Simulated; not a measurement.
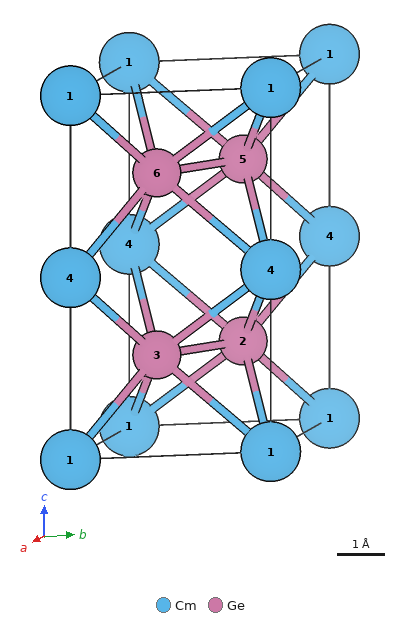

**Figure 1.** The input geometry (ball-and-stick view of the cell of the calculation, seen slightly off an axis; atoms are numbered from 1 in the order of the input).

**Geometry relaxation of CmGe$_{2}$ (part 1 of 2)**

The run: geometry relaxation of CmGe$_{2}$ (6 atoms in the cell). Method and program: DFT PBE+U, scalar-relativistic, plane waves, PAW, Ueff = 4 eV on Cm f, spin-polarised.

The structure was built on a prototype by a generator; it need not be a known phase. It belongs to a series of runs on one base structure; here: volume 22.763 Å³/atom. Figures and captions count atoms from 1; the log counts them from 0 in places.

Input
```yaml
crystal:
  lattice:
    - [4.4461996528, 0.0, 0.0]
    - [-2.2230998264, 3.8505218496, 0.0]
    - [0.0, 0.0, 7.9776410866]
  atoms:
    - { symbol: Cm, position: [1.0, 1.0, 0.0], spin: 7.74 }
    - { symbol: Ge, position: [0.3333333333, 0.6666666667, 0.2499999961] }
    - { symbol: Ge, position: [0.6666666667, 0.3333333333, 0.2499999961] }
    - { symbol: Cm, position: [1.0, 1.0, 0.5], spin: -7.74 }
    - { symbol: Ge, position: [0.3333333333, 0.6666666667, 0.7500000039] }
    - { symbol: Ge, position: [0.6666666667, 0.3333333333, 0.7500000039] }
basis:
  ecutwfc: 420
  ecutrho_ratio: 4
kpoints:
  mp_grid: { grid: [10, 10, 4] }
hamiltonian:
  xc: pbe
  hubbard:
    sites:
      - { species: Cm, l: f, u_eff: 4.0, starting_ns: start.occupation_matrices }
    ns_hold: { iters: 6 }
scf:
  occupations: { method: gaussian, width: 0.05 }
  lower_state_search: "off"
output:
  forces: true
  stress: true
  eigenvalues: true
  populations: true
magnetization:
  spin_polarized: true
relax:
  f_tol: 0.01
  max_steps: 40
  cell: { stress_tol: 0.1, fix: [volume] }
```

The program's output
```
Cm: projections on atomic orbitals take those of the free atom [Xe 4f14 5d10] 5f7 6s2 6p6 6d1 7s2, of charge +0.00 (hamiltonian.pseudopotentials.projection_atoms); the dataset's partial waves leave at most 1.5e-4 of an orbital's norm unspanned inside its sphere
Ge: projections on atomic orbitals take those of the free atom [Ar] 3d10 4s2 4p2, of charge +0.00 (hamiltonian.pseudopotentials.projection_atoms); the dataset's partial waves leave at most 1.2e-6 of an orbital's norm unspanned inside its sphere
hamiltonian.hubbard.sites[].starting_ns: atoms 0, 3 take their starting occupation matrices from start.occupation_matrices, whose run converged (SHA-256 )
Engine: dft, x86_64-unknown-linux-gnu
Pseudopotentials: kind: paw
Pseudopotential: Cm, paw, valence charge 18, recommended cutoff 420 eV (normal), Cm.paw
Pseudopotential: Ge, paw, valence charge 14, recommended cutoff 420 eV (normal), Ge.paw
Functional definition: PBE
  parameter kappa = 0.804
  parameter beta = 0.06672455060314922
  exchange = pbe_x(kappa = kappa, mu = beta*pi^2/3)
  correlation = pbe_c(beta = beta)
Crystal: 6 atoms, lattice volume = 136.579 Å³
Basis set: ecut = 420 eV, 2697 PW (Γ), exchange–correlation on 60×60×108 points (8 copies of the dense FFT grid, shifted against one another)
Bands: 65, of which v1, the nominal top of the filled ones, is band 46 counted from 1 (45 counted from 0)
Symmetry: 24 space group operations
Space group: P6/mmm (ITA 191), of the structure as read, at distance tolerance 5.1e-5 Å
Magnetic group: BNS 191.242 (UNI 1472), of the structure as read, at distance tolerance 5.1e-5 Å
k-points: 42 of 400
Non-local potential: Cm, projectors of the file, l = 0: 3, l = 1: 2, l = 2: 2, l = 3: 3
Non-local potential: Ge, projectors of the file, l = 0: 2, l = 1: 2, l = 2: 3, l = 3: 1
PAW form: soft (Blöchl's): semilocal exchange-correlation on the pseudo side does not see the compensation charge
PAW one-centre angular grid: Cm, 590 points (default); XC on 64 Gauss nodes
PAW one-centre angular grid: Ge, 590 points (default); XC on 64 Gauss nodes
Initial density: superposition of atomic densities (chi_scale 0.1, normalization cell, long waves kept (reshape's long-wave potential 0.00 eV rms))
Starting moments: Σ|m| = 15.48 μB on 2 of 6 sites
Starting magnetic order: antiferromagnet; a translation exchanges its spin sublattices: spin-degenerate at every k-point
Initial wavefunctions: pseudopotential atomic-orbital guess
Functional: x = pbe(κ = 0.804, μ = 0.2195149727645171), c = pbe(β = 0.06672455060314922)
WARN: the translation (0, 0, 0.5) carries every atom to within crystal.symmetry.tolerance of an atom of its element with the starting moment reversed, but both spin channels are solved: site 1 translated lies 7.80e-9 (fractional; 6.22e-8 Å) from site 4 (counted from 0 in this solve's list of atoms, which can differ from the deck's where the deck declares a space group, asks for a supercell or sets defects), and one channel is solved only where every such distance is under 5.68e-14 (fractional). A two-channel solve makes about twice the Hamiltonian applications of a one-channel solve. Where the deck types every atom, coordinates typed digit for digit as the partner's plus the translation, between 0 and 1 (0.2553 and 0.7553), lie under that distance; relaxed ones, or ones converted from Cartesian, may not. crystal.symmetry.spin_inversion_symmetry: false solves both channels without this notice (see the input reference for what else it changes)
iter 1 solved again at ethr=2.13e-3 eV; its pass at ethr=3.10e-3 eV (dr2=1.96e0 eV) is discarded
SCF iter   1: F=—  HF=-49568.532127 eV  |F-HF|=—  |Δ(HF+E_count)|=         —  Δρ=9.80e-2 (↑9.80e-2 ↓9.80e-2)  dr2=1.96e0  dr2_m=1.16e1  M=-0.000 μB ∫|m|=15.510 μB  β_m=1.00  ethr=2.13e-3  ⟨swp⟩=1.7  Hψ=25609  notcnv=0
preconditioner: auto → Kerker (q_TF=auto, 2.554 Å⁻¹)  [metal: Δε(μ)=0.029 eV  Ē_g=17.598 eV  σ=0.050 eV  W_gap=0.31  n_scr=36 (ndim 8)  ℏωp=29.8 eV  f_vac=0.000  D(μ)=1.49/eV (n_scr^D=2)]
spin=Collinear: Kerker preconditioning applied to the charge; magnetization (m = ρ↑ − ρ↓) channel mixes plain (no charge-response kernel on spin).
SCF iter   2: F=—  HF=-49563.571511 eV  |F-HF|=—  |Δ(HF+E_count)|=    4.96e0  Δρ=1.51e-2 (↑1.51e-2 ↓1.51e-2)  dr2=9.10e-1  dr2_m=7.67e-2  M=0.000 μB ∫|m|=15.183 μB  β_m=0.30  ethr=2.13e-3  ⟨swp⟩=3.0  Hψ=11876  notcnv=0
SCF iter   3: F=—  HF=-49567.358411 eV  |F-HF|=—  |Δ(HF+E_count)|=    3.79e0  Δρ=7.26e-3 (↑7.25e-3 ↓7.26e-3)  dr2=3.63e-2  dr2_m=5.36e-2  M=0.000 μB ∫|m|=15.101 μB  β_m=0.30  ethr=9.89e-4  ⟨swp⟩=2.5  Hψ=11033  notcnv=0  defer=108
SCF iter   4: F=—  HF=-49568.931273 eV  |F-HF|=—  |Δ(HF+E_count)|=    1.57e0  Δρ=5.05e-3 (↑5.05e-3 ↓5.05e-3)  dr2=1.11e-2  dr2_m=2.83e-2  M=0.000 μB ∫|m|=15.063 μB  β_m=0.30  ethr=3.95e-5  ⟨swp⟩=2.0  Hψ=10554  notcnv=0  defer=968
SCF iter   5: F=—  HF=-49569.777804 eV  |F-HF|=—  |Δ(HF+E_count)|=   8.47e-1  Δρ=3.25e-3 (↑3.25e-3 ↓3.25e-3)  dr2=4.78e-3  dr2_m=1.18e-2  M=0.000 μB ∫|m|=15.039 μB  β_m=0.30  ethr=1.21e-5  ⟨swp⟩=3.0  Hψ=9862  notcnv=0  defer=968
SCF iter   6: F=—  HF=-49570.158434 eV  |F-HF|=—  |Δ(HF+E_count)|=   3.81e-1  Δρ=2.01e-3 (↑2.01e-3 ↓2.01e-3)  dr2=4.18e-4  dr2_m=4.94e-3  M=0.000 μB ∫|m|=15.025 μB  β_m=0.30  ethr=5.20e-6  ⟨swp⟩=3.0  Hψ=9576  notcnv=0  defer=968
SCF iter   7: F=—  HF=-49570.339118 eV  |F-HF|=—  |Δ(HF+E_count)|=   1.81e-1  Δρ=1.37e-3 (↑1.37e-3 ↓1.37e-3)  dr2=1.13e-4  dr2_m=2.30e-3  M=0.000 μB ∫|m|=15.013 μB  β_m=0.30  ethr=4.54e-7  ⟨swp⟩=3.0  Hψ=9360  notcnv=0  defer=968
Mixer restart at iter 7: flushing history
spin-set hold released at iteration 7 (site moments contracting): the magnetisation degrees of freedom join the quasi-Newton model from the next iteration; the mixer history was flushed
SCF iter   8: F=—  HF=-49570.427447 eV  |F-HF|=—  |Δ(HF+E_count)|=         —  Δρ=9.57e-4 (↑9.57e-4 ↓9.54e-4)  dr2=1.28e-4  dr2_m=1.10e-3  M=0.000 μB ∫|m|=15.001 μB  β_m=0.30  ethr=1.23e-7  ⟨swp⟩=3.0  Hψ=10210  notcnv=0  defer=968
SCF iter   9: F=—  HF=-49570.471130 eV  |F-HF|=—  |Δ(HF+E_count)|=   4.37e-2  Δρ=6.66e-4 (↑6.66e-4 ↓6.64e-4)  dr2=1.01e-4  dr2_m=5.20e-4  M=0.000 μB ∫|m|=14.991 μB  β_m=0.65  ethr=1.23e-7  ⟨swp⟩=3.0  Hψ=9206  notcnv=0  defer=968
SCF iter  10: F=—  HF=-49570.514490 eV  |F-HF|=—  |Δ(HF+E_count)|=   4.34e-2  Δρ=1.21e-4 (↑1.21e-4 ↓1.21e-4)  dr2=3.13e-5  dr2_m=1.49e-5  M=0.000 μB ∫|m|=14.962 μB  β_m=0.76  ethr=1.10e-7  ⟨swp⟩=3.0  Hψ=11970  notcnv=0  defer=974
SCF iter  11: F=—  HF=-49570.514527 eV  |F-HF|=—  |Δ(HF+E_count)|=   3.79e-5  Δρ=4.64e-5 (↑4.64e-5 ↓4.64e-5)  dr2=6.79e-6  dr2_m=2.10e-6  M=0.000 μB ∫|m|=14.958 μB  β_m=0.88  ethr=3.40e-8  ⟨swp⟩=2.0  Hψ=7488  notcnv=0  defer=974
SCF iter  12: F=—  HF=-49570.514537 eV  |F-HF|=—  |Δ(HF+E_count)|=   9.24e-6  Δρ=1.72e-5 (↑1.72e-5 ↓1.72e-5)  dr2=1.49e-6  dr2_m=1.74e-7  M=0.000 μB ∫|m|=14.954 μB  β_m=0.81  ethr=7.38e-9  ⟨swp⟩=2.0  Hψ=8366  notcnv=0  defer=974
SCF iter  13: F=—  HF=-49570.514537 eV  |F-HF|=—  |Δ(HF+E_count)|=   2.27e-8  Δρ=7.43e-6 (↑7.43e-6 ↓7.43e-6)  dr2=1.80e-7  dr2_m=2.82e-8  M=0.000 μB ∫|m|=14.953 μB  β_m=0.90  ethr=1.62e-9  ⟨swp⟩=2.0  Hψ=8280  notcnv=0  defer=974
SCF iter  14: F=-49570.514537 eV  HF=-49570.514537 eV  |F-HF|=5.91e-8  |Δ(HF+E_count)|=   9.43e-8  Δρ=2.96e-6 (↑2.96e-6 ↓2.96e-6)  dr2=3.52e-8  dr2_m=1.45e-9  M=-0.000 μB ∫|m|=14.953 μB  ethr=1.09e-10  ⟨swp⟩=8.9  Hψ=23325  notcnv=0
SCF 1 converged in 14 iterations: F = -49570.514537 eV  dr2 = 3.52e-8
  greatest PAW one-centre occupation: 0.998 electrons in one spin orbital (limit 2), on the Ge atom at site 5 (counted from 0), in its partial waves of l = 2
relax step   1: F+E_penalty+E_count = -49570.51453670 eV  Δ(F+E_penalty+E_count) = +0.000e0 eV  max|allowed force component| = 9.626e-8 eV/Å  Δτ_max = 0.0000 Å  P = -0.131 GPa  Ω = 136.579 Å³  fix = [volume]  reactions: volume -0.131 GPa  (14 SCF iters, dr2 threshold 1.00e-7 eV, accepted)
Initial density: handed on by an earlier stage of this run
Starting moments: Σ|m| = 15.48 μB on 2 of 6 sites; this step starts from the density that it was given
Initial wavefunctions: pseudopotential atomic-orbital guess (no wavefunctions were taken with the density)
the translation (0, 0, 0.5) carries every atom to within crystal.symmetry.tolerance of an atom of its element with the starting moment reversed, but both spin channels are solved: site 1 translated lies 7.80e-9 (fractional; 6.22e-8 Å) from site 4 (counted from 0 in this solve's list of atoms, which can differ from the deck's where the deck declares a space group, asks for a supercell or sets defects), and one channel is solved only where every such distance is under 5.68e-14 (fractional). A two-channel solve makes about twice the Hamiltonian applications of a one-channel solve. Where the deck types every atom, coordinates typed digit for digit as the partner's plus the translation, between 0 and 1 (0.2553 and 0.7553), lie under that distance; relaxed ones, or ones converted from Cartesian, may not. crystal.symmetry.spin_inversion_symmetry: false solves both channels without this notice (see the input reference for what else it changes)
iter 1 solved again at ethr=3.52e-8 eV; its pass at ethr=3.10e-3 eV (dr2=3.24e-5 eV) is discarded
SCF iter   1: F=—  HF=-49570.514537 eV  |F-HF|=—  |Δ(HF+E_count)|=         —  Δρ=3.02e-6 (↑3.01e-6 ↓3.02e-6)  dr2=3.50e-8  dr2_m=1.57e-9  M=-0.000 μB ∫|m|=14.953 μB  β_m=0.30  ethr=3.52e-8  ⟨swp⟩=3.5  Hψ=33509  notcnv=0
preconditioner: auto → Kerker (q_TF=auto, 2.554 Å⁻¹)  [metal: Δε(μ)=0.014 eV  Ē_g=18.982 eV  σ=0.050 eV  W_gap=0.16  n_scr=36 (ndim 8)  ℏωp=29.8 eV  f_vac=0.000  D(μ)=2.73/eV (n_scr^D=22)]
spin=Collinear: Kerker preconditioning applied to the charge; magnetization (m = ρ↑ − ρ↓) channel mixes plain (no charge-response kernel on spin).
SCF iter   2: F=—  HF=-49570.514537 eV  |F-HF|=—  |Δ(HF+E_count)|=   1.13e-8  Δρ=1.75e-6 (↑1.75e-6 ↓1.75e-6)  dr2=1.45e-8  dr2_m=5.94e-10  M=-0.000 μB ∫|m|=14.953 μB  β_m=0.41  ethr=3.81e-11  ⟨swp⟩=2.8  Hψ=9937  notcnv=0
SCF iter   3: F=—  HF=-49570.514537 eV  |F-HF|=—  |Δ(HF+E_count)|=   2.85e-9  Δρ=8.75e-7 (↑8.74e-7 ↓8.75e-7)  dr2=5.05e-9  dr2_m=1.70e-10  M=-0.000 μB ∫|m|=14.953 μB  β_m=0.71  ethr=1.58e-11  ⟨swp⟩=2.0  Hψ=8772  notcnv=0
SCF iter   4: F=—  HF=-49570.514537 eV  |F-HF|=—  |Δ(HF+E_count)|=  1.89e-10  Δρ=2.05e-7 (↑1.98e-7 ↓2.05e-7)  dr2=2.31e-10  dr2_m=1.32e-11  M=-0.000 μB ∫|m|=14.953 μB  β_m=0.71  ethr=5.49e-12  ⟨swp⟩=2.0  Hψ=7414  notcnv=0
SCF iter   5: F=—  HF=-49570.514537 eV  |F-HF|=—  |Δ(HF+E_count)|=  2.91e-11  Δρ=9.39e-8 (↑9.27e-8 ↓9.39e-8)  dr2=2.84e-11  dr2_m=5.16e-12  M=-0.000 μB ∫|m|=14.953 μB  β_m=0.85  ethr=1.00e-12  ⟨swp⟩=1.0  Hψ=5460  notcnv=0
SCF iter   6: F=—  HF=-49570.514537 eV  |F-HF|=—  |Δ(HF+E_count)|=  7.28e-12  Δρ=3.03e-8 (↑3.03e-8 ↓2.50e-8)  dr2=4.21e-12  dr2_m=3.15e-13  M=-0.000 μB ∫|m|=14.953 μB  β_m=0.81  ethr=1.00e-12  ⟨swp⟩=1.0  Hψ=5460  notcnv=0
SCF iter   7: F=-49570.514537 eV  HF=-49570.514537 eV  |F-HF|=0.00e0  |Δ(HF+E_count)|=  1.46e-11  Δρ=1.09e-8 (↑1.09e-8 ↓1.08e-8)  dr2=9.44e-13  dr2_m=4.76e-14  M=-0.000 μB ∫|m|=14.953 μB  ethr=1.00e-12  ⟨swp⟩=2.1  Hψ=12007  notcnv=0
SCF 2 converged in 7 iterations: F = -49570.514537 eV  dr2 = 9.44e-13
  greatest PAW one-centre occupation: 0.998 electrons in one spin orbital (limit 2), on the Ge atom at site 4 (counted from 0), in its partial waves of l = 2
relax step   2: F+E_penalty+E_count = -49570.51453674 eV  Δ(F+E_penalty+E_count) = -3.604e-8 eV  max|allowed force component| = 1.313e-7 eV/Å  Δτ_max = 0.0000 Å  P = -0.131 GPa  Ω = 136.579 Å³  fix = [volume]  reactions: volume -0.131 GPa  stress off target by 3.95e-2 GPa on what of the cell is left free  SCF on the basis re-selected at this cell (its energy is not comparable with the rows above)  (7 SCF iters)
```

Timing: the PBE+U fixed-volume relaxation behind this (6 atoms in its input) took 38 s (wall time) on 2 threads (processor not recorded). The program was a development build.
